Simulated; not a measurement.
# Transmission over the surface Brillouin zone: Σ3(111) grain boundary in fcc Au with Sn (substitutional)

Electrons pass Σ3(111) grain boundary in fcc Au with Sn (substitutional) along the stacking direction (PBE). Each point is one wave vector in the plane, which is kept on the way through; one spin is counted, at the Fermi level. The mesh has 26 × 26 points. Spin–orbit coupling is left out. The cell repeats in the plane, so there is one such atom to every 14 Å².

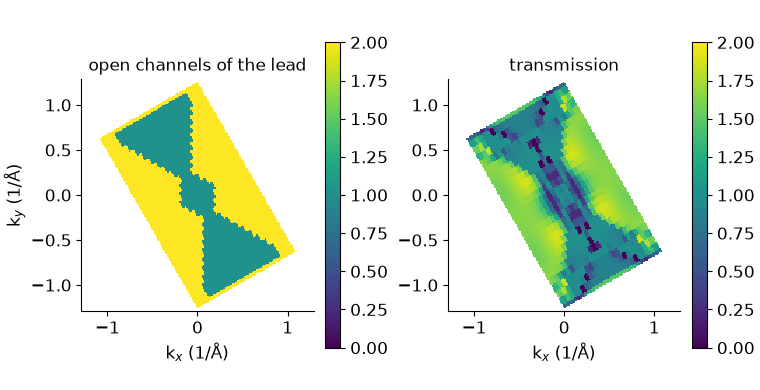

Averaged over the zone the lead offers 1.60 channels a cell and 1.2 pass, 74 %.

Unless a measurement is named, the values are calculated.

Cost of the run (SCF and transmission, PBE, SnAu37, 38 atoms, k-mesh 10×10×1, cutoff 420 eV): 23 min of wall time on 4 threads of Arm Neoverse V1, shared host.
